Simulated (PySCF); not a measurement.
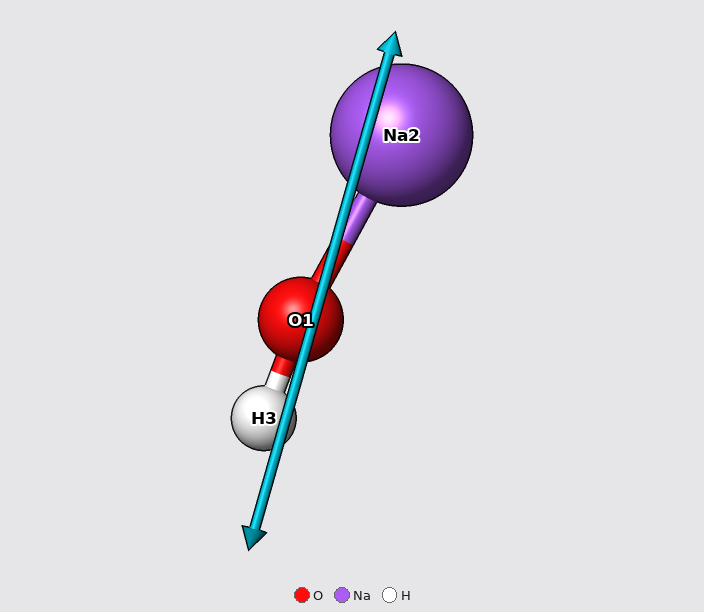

The double arrow shows the direction of the transition dipole to excited singlet state 8 (its length means nothing). The geometry was computed by an optimisation with PBE0-D3(BJ)/def2-SVP. No frequency run is at hand to confirm it as a minimum. Level of theory: TDDFT PBE0/6-31+G*, vertical, gas phase, core orbitals frozen in the response (PySCF 2.14.0).

How is the transition polarised?

Along the molecular axis.

Where does the transition lie, and how strong is it?

4.78 eV (259 nm), oscillator strength 0.015, of mixed character, with the largest part HOMO−1 → LUMO+1 (weight 0.45); transition dipole 0.92 D.

The TDDFT PBE0/6-31+G* run behind this (3 atoms in its input) took 1.4 s on one thread (processor not recorded).
